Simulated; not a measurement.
GeH6SO: several calculations on one system

Part 1: Relaxation

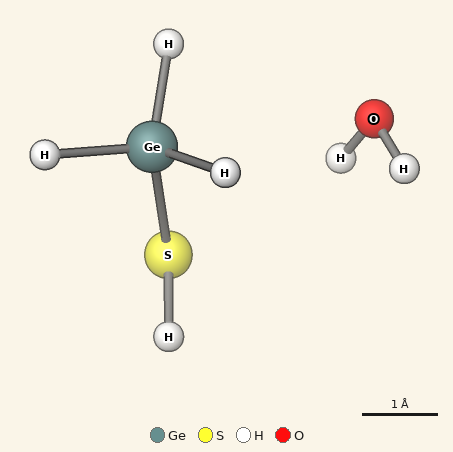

This is the input geometry for a relaxation of GeH6SO. Style: ball-and-stick. Shown at a tilt.

The run was meant to prepare an end point of a later path (reaction) calculation, from a guessed geometry; whether the relaxed structure still is that end point isn't judged here.

The calculation used an electronic-structure code, RKS PBE0/def2-SVP.

The input:
```yaml
crystal:
  periodic: [false, false, false]
  atoms:
    - { symbol: Ge, position_ang: [-0.558603, 0.941858, 0.459036] }
    - { symbol: S, position_ang: [0.45288, -0.710699, 1.603287] }
    - { symbol: H, position_ang: [0.356273, 1.444708, -0.665945] }
    - { symbol: H, position_ang: [-0.841328, 2.104263, 1.433978] }
    - { symbol: H, position_ang: [-1.87592, 0.342908, -0.035695] }
    - { symbol: H, position_ang: [0.099986, -1.711979, -0.833089] }
    - { symbol: O, position_ang: [-0.071837, -1.316162, -1.700654] }
    - { symbol: H, position_ang: [1.632192, -0.05866, 1.724412] }
    - { symbol: H, position_ang: [0.806358, -1.036238, -1.98533] }
basis:
  gaussian: { orbitals: def2-SVP }
hamiltonian:
  xc: pbe0
relax:
  f_tol: 0.03
  max_steps: 50
```

Run as
```bash
dft run input.yaml --threads 2 --pin off --max-ram 3072MiB --backend cpu --events-out ev --progress --plain --runs-dir out
```

**Where does the relaxation end?**

The largest move after the best rigid fit is that of H6, 0.21 Å. By element the largest moves are H 0.21 Å, O 0.13 Å, S 0.10 Å, Ge 0.05 Å. The energy falls by 0.36 kcal/mol in 4 accepted moves (6 points after the start). The largest force component goes from 0.075 to 0.014 eV/Å. The line search rejected the trial steps at points 1, 4 of the run, counted from 0.

Final geometry:

```xyz
9

Ge   -0.5964    0.9758    0.4736
S     0.3892   -0.7434    1.5384
H     0.2894    1.4475   -0.6873
H    -0.7805    2.1269    1.4817
H    -1.9533    0.4432    0.0114
H     0.2735   -1.6257   -0.7596
O    -0.0035   -1.4266   -1.6668
H     1.5829   -0.1257    1.6741
H     0.7987   -1.0718   -2.0655
```

After the run, drawn alike:

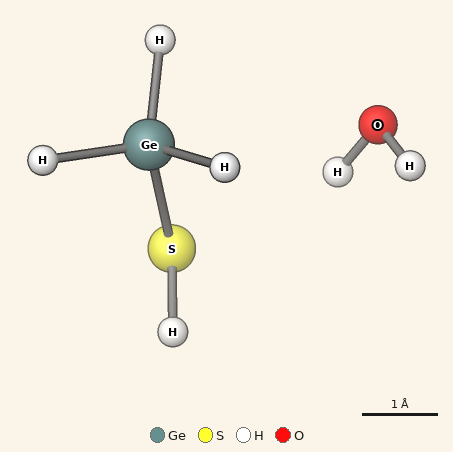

Limits of the set-up: the start holds two separate molecules, 2.7 Å apart at their closest, whose relative position is a soft coordinate and is computed without a dispersion correction.

Part 2: Relaxation

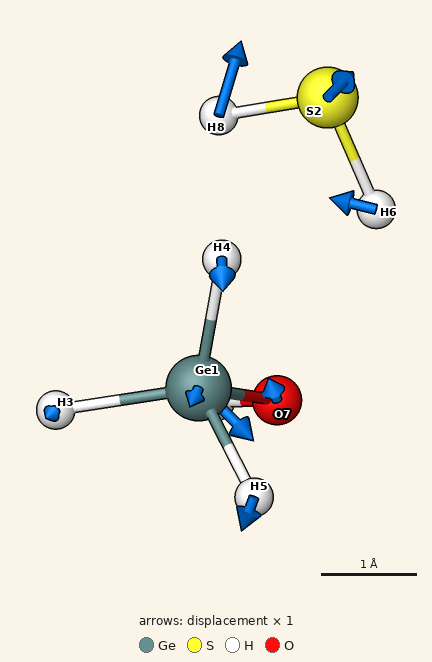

A relaxation of GeH6SO. The starting structure is drawn; blue arrows show the displacements, at their true length. The two geometries are superimposed by the best rigid fit.

A ball-and-stick model, seen from a free direction.

The run was meant to prepare an end point of a later path (reaction) calculation, from a guessed geometry; whether the relaxed structure still is that end point isn't judged here.

All numbers below come from an electronic-structure code, RKS PBE0/def2-SVP. Set-up: no spin polarisation; force threshold 0.03 eV/Å; at most 50 steps.

Question: Which element moves most?

Answer: Hydrogen: up to 0.89 Å, against 0.60 Å for sulfur.

Question: Describe the change and its energy.

Answer: The energy falls by 4.80 kcal/mol in 11 accepted moves (13 points after the start). Largest force component: 0.69 eV/Å at the start, 0.0067 eV/Å at the end. The line search rejected the trial steps at points 6, 11 of the run, counted from 0. The largest move after the best rigid fit is that of an H atom, 0.89 Å. Largest moves by element: H 0.89 Å, S 0.60 Å, O 0.32 Å, Ge 0.26 Å. Some distances before and after: Ge–O 1.834 → 1.794 Å, Ge–H 1.526 → 1.530 Å. Among the angles between lasting bonds that change: H–Ge–O 111.9° → 103.8°, H–Ge–O 105.3° → 109.4°, H–Ge–O 106.0° → 109.5°. Among other motions, groups turn about Ge–O by about 70°.

Limits of the set-up: the start holds two separate molecules, 2.3 Å apart at their closest, whose relative position is a soft coordinate and is computed without a dispersion correction.

Part 3: Path

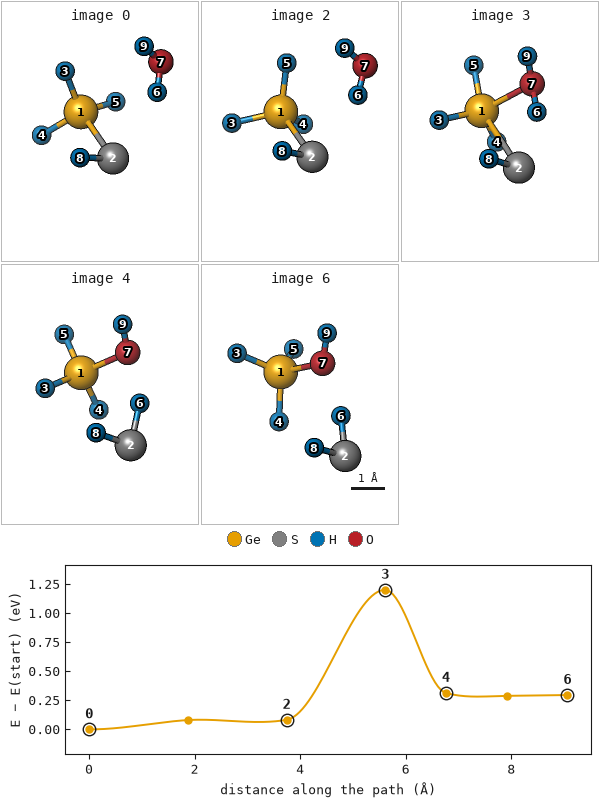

A nudged-elastic-band calculation for GeH6SO, made up at the start of GeH$_{4}$S and H2O. Images are numbered from 0 (start) to 6 (end). A ball-and-stick model, seen from a free direction.

Level of theory: RKS PBE0/def2-SVP. Settings: 5 movable images; climbing image; force threshold 0.05 eV/Å; iteration limit 60; starting path through a guess of the saddle point.

Q: Describe the mechanism and the energy profile.

A: The energy climbs by 1.20 eV to image 3 and then falls by 0.91 eV, so the end point sits at +0.30 eV. Breaking: Ge1–S2 (2.25 → 2.74 at the top → 4.34 Å), H6–O7 (0.97 → 1.09 at the top → 2.02 Å). Forming: Ge1–O7 (3.27 → 1.99 at the top → 1.79 Å), S2–H6 (2.46 → 1.80 at the top → 1.36 Å). The band converged in 30 iterations. The largest component of the band force went from 5.5 to 0.031 eV/Å. The climbing image converged on the top of the path. Its vibrational analysis gives one imaginary mode (306i cm⁻¹), as a transition state must have.

Limits of the set-up: the start holds two separate molecules, 2.5 Å apart at their closest, whose relative position is a soft coordinate and is computed without a dispersion correction.

The run took 5.4 min on 2 threads of Arm Neoverse V1, with other jobs on the host, peak memory 0.2 GiB.
